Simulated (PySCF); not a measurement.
## C4H8FNSi2: a changed input and its effect

System: C4H8FNSi2.
Method of run A: GIAO PBE0/pcSseg-1 NMR shielding, non-relativistic, gas phase (PySCF 2.14.0).

The geometry comes from this level: GFN2-xTB. Text and figures count atoms from 1; the logs count them from 0 in places.

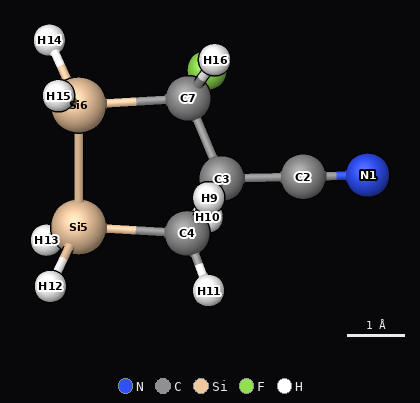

The structure as given in the input (ball-and-stick view, seen at a tilt; atoms are numbered from 1 in the order of the input). Bond lengths as drawn: C–C 1.45 to 1.54 Å, C–F 1.39 Å, C–H 1.09 to 1.10 Å, C–N 1.14 Å, C–Si 1.92 to 1.94 Å, H–Si 1.46 to 1.47 Å and Si–Si 2.32 Å.

**Input, run A**
```
{"job": {"kind": "nmr", "xc": "PBE0", "basis": "pcSseg-1"}, "charge": 0, "multiplicity": 1}
N      2.422915    -2.578857     0.000763
C      1.638561    -1.770138     0.195981
C      0.643099    -0.746839     0.420068
C     -0.664285    -1.121326    -0.296916
Si    -1.906843     0.334026    -0.140971
Si    -0.252533     1.932763     0.165793
C      1.160625     0.621782    -0.049195
F      1.458972     0.555031    -1.404087
H      0.472687    -0.676357     1.502985
H     -0.438548    -1.310003    -1.348466
H     -1.048245    -2.055285     0.113945
H     -2.772981     0.092968     1.021417
H     -2.752180     0.394191    -1.334593
H      0.003356     2.982666    -0.816875
H     -0.079778     2.495199     1.511641
H      2.107578     0.859120     0.447100
```

The first line tells a small driver script what to run in PySCF; the rest is the geometry in Å.

Command:
```bash
OMP_NUM_THREADS=1 python <driver script> task.json out
```

Hardware: 1 CPU thread, shared host.

**Output (run A)**
```
coarse grid: 14704 points
cycle   1  E = -890.0157470900  dE =  8.819e-01  |g| = 6.100e-01  |ddm| = 3.713e+00
cycle   2  E = -889.8389496164  dE =  1.768e-01  |g| = 1.130e+00  |ddm| = 1.472e+00
cycle   3  E = -890.0868061864  dE = -2.479e-01  |g| = 1.788e-01  |ddm| = 1.004e+00
cycle   4  E = -890.0929041211  dE = -6.098e-03  |g| = 7.050e-02  |ddm| = 1.805e-01
cycle   5  E = -890.0938726208  dE = -9.685e-04  |g| = 1.434e-02  |ddm| = 6.101e-02
cycle   6  E = -890.0939121113  dE = -3.949e-05  |g| = 4.381e-03  |ddm| = 1.664e-02
cycle   7  E = -890.0939162919  dE = -4.181e-06  |g| = 9.906e-04  |ddm| = 4.672e-03
final grid: 134256 points
cycle   8  E = -890.1457399334  dE = -3.233e-05  |g| = 7.879e-03  |ddm| = 2.937e-02
cycle   9  E = -890.1457279810  dE =  1.195e-05  |g| = 1.102e-02  |ddm| = 1.641e-02
cycle  10  E = -890.1457537976  dE = -2.582e-05  |g| = 9.074e-04  |ddm| = 9.390e-03
cycle  11  E = -890.1457539102  dE = -1.125e-07  |g| = 4.292e-04  |ddm| = 1.079e-03
cycle  12  E = -890.1457539407  dE = -3.051e-08  |g| = 1.643e-04  |ddm| = 3.684e-04
cycle  13  E = -890.1457539459  dE = -5.252e-09  |g| = 5.285e-05  |ddm| = 1.517e-04
cycle  14  E = -890.1457539465  dE = -5.971e-10  |g| = 9.412e-06  |ddm| = 5.625e-05
converged SCF energy = -890.1457539465

GIAO shielding tensors (ppm)
atom      isotropic    diamagn.    paramagn.     s11        s22        s33       span
  0 N      -34.351     340.413    -374.764   -206.352   -184.287    287.585    493.937
  1 C       61.666     258.961    -197.295    -60.624    -49.429    295.053    355.677
  2 C      152.237     250.134     -97.897    139.741    151.498    165.470     25.729
  3 C      171.408     251.620     -80.213    146.559    174.865    192.799     46.239
  4 Si     421.913     879.411    -457.497    392.498    404.997    468.245     75.747
  5 Si     415.934     879.670    -463.736    377.082    411.761    458.960     81.877
  6 C       91.646     246.484    -154.837     59.104     79.330    136.504     77.399
  7 F      413.536     475.084     -61.548    356.665    427.425    456.517     99.852
  8 H       29.713      30.748      -1.035     25.189     28.835     35.114      9.924
  9 H       29.969      31.248      -1.279     25.675     28.520     35.712     10.038
 10 H       29.969      30.274      -0.305     24.259     28.612     37.036     12.777
 11 H       27.748      28.315      -0.567     23.923     25.228     34.094     10.171
 12 H       27.581      28.189      -0.608     24.004     24.863     33.876      9.872
 13 H       27.667      28.237      -0.570     23.994     25.291     33.718      9.724
 14 H       27.757      28.463      -0.706     24.260     25.042     33.969      9.708
 15 H       26.171      29.982      -3.811     24.279     24.978     29.255      4.976
```

The input of run B differs as follows (lines with − go, lines with + come):
```diff
-"basis": "pcSseg-1"
+"basis": "MINI"
+"pop": true
+"scf": {"conv": 1e-07
+"aux": "def2-universal-jkfit"}
```

What does this change do to the results?

The total energy of run B is 3421.9 kcal/mol higher, which measures the change of basis and not a stability. The HOMO goes from −8.42 to −9.63 eV. The LUMO goes from −0.61 to −1.47 eV. The dipole moment goes from 4.83 to 3.26 D. Of all shieldings, the largest change is that of Si6, by +315.0 ppm. The SCF takes 8 iterations against 14. The basis functions go from 190 to 56.

**Output (run B)**
```
final grid: 134256 points
cycle   1  E = -884.5957068238  dE =  9.028e-01  |g| = 5.177e-01  |ddm| = 6.163e+00
cycle   2  E = -884.4365425659  dE =  1.592e-01  |g| = 9.313e-01  |ddm| = 1.990e+00
cycle   3  E = -884.6872921364  dE = -2.507e-01  |g| = 1.276e-01  |ddm| = 1.235e+00
cycle   4  E = -884.6923778130  dE = -5.086e-03  |g| = 2.724e-02  |ddm| = 2.301e-01
cycle   5  E = -884.6925831082  dE = -2.053e-04  |g| = 7.255e-03  |ddm| = 5.034e-02
cycle   6  E = -884.6926044346  dE = -2.133e-05  |g| = 1.056e-03  |ddm| = 1.737e-02
cycle   7  E = -884.6926047949  dE = -3.603e-07  |g| = 3.607e-04  |ddm| = 2.430e-03
cycle   8  E = -884.6926048355  dE = -4.064e-08  |g| = 8.339e-05  |ddm| = 6.687e-04
converged SCF energy = -884.6926048355

GIAO shielding tensors (ppm)
atom      isotropic    diamagn.    paramagn.     s11        s22        s33       span
  0 N       -2.451     318.268    -320.719   -159.912   -147.145    299.704    459.616
  1 C      144.474     259.918    -115.444     66.810     71.054    295.556    228.746
  2 C      191.636     227.365     -35.729    176.568    187.895    210.444     33.876
  3 C      209.757     231.401     -21.645    190.776    210.125    228.370     37.594
  4 Si     722.810     874.253    -151.443    679.984    683.310    805.138    125.154
  5 Si     730.982     874.739    -143.757    680.003    700.034    812.910    132.907
  6 C      151.153     232.119     -80.967    126.993    144.865    181.601     54.608
  7 F      430.016     457.625     -27.610    299.769    461.424    528.855    229.086
  8 H       28.709      24.055       4.654     22.963     27.282     35.883     12.920
  9 H       29.141      24.448       4.693     22.989     27.708     36.724     13.735
 10 H       28.846      26.929       1.916     20.757     27.322     38.458     17.701
 11 H       28.188      27.345       0.843     23.532     24.777     36.255     12.723
 12 H       28.072      27.425       0.647     23.458     24.700     36.058     12.600
 13 H       27.896      27.707       0.189     22.698     25.340     35.651     12.953
 14 H       28.032      27.424       0.608     23.068     24.766     36.261     13.192
 15 H       25.847      26.499      -0.652     21.523     24.129     31.890     10.367
```

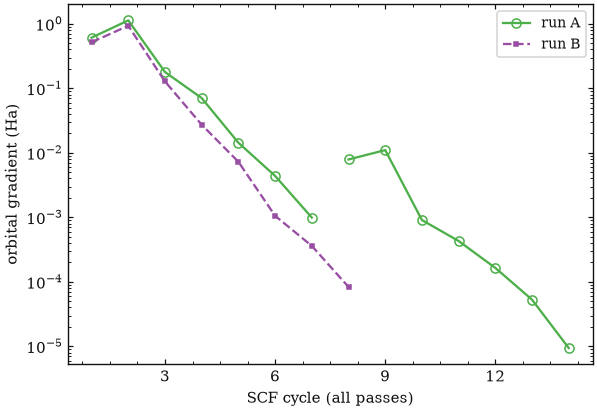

Convergence of the two runs: orbital gradient against the SCF cycle. A break in a curve parts two SCF passes (coarse and final grid). Run A takes 14 cycles in all, and run B takes 8.

**The two runs side by side**

```tsv
quantity	run A	run B
outcome	converged	converged
total energy (hartree)	−890.145754	−884.692605
HOMO (eV)	−8.42	−9.63
LUMO (eV)	−0.61	−1.47
dipole moment (D)	4.83	3.26
shielding of N1 (ppm)	−34.4	−2.5
shielding of C2 (ppm)	61.7	144.5
shielding of C3 (ppm)	152.2	191.6
shielding of C4 (ppm)	171.4	209.8
shielding of Si5 (ppm)	421.9	722.8
shielding of Si6 (ppm)	415.9	731.0
shielding of C7 (ppm)	91.6	151.2
SCF iterations	14	8
basis functions	190	56
wall time (shared host)	23 s	5.2 s
```

Hardware used for the timed runs behind this: one thread of Arm Neoverse V2. The machines were shared with other jobs.
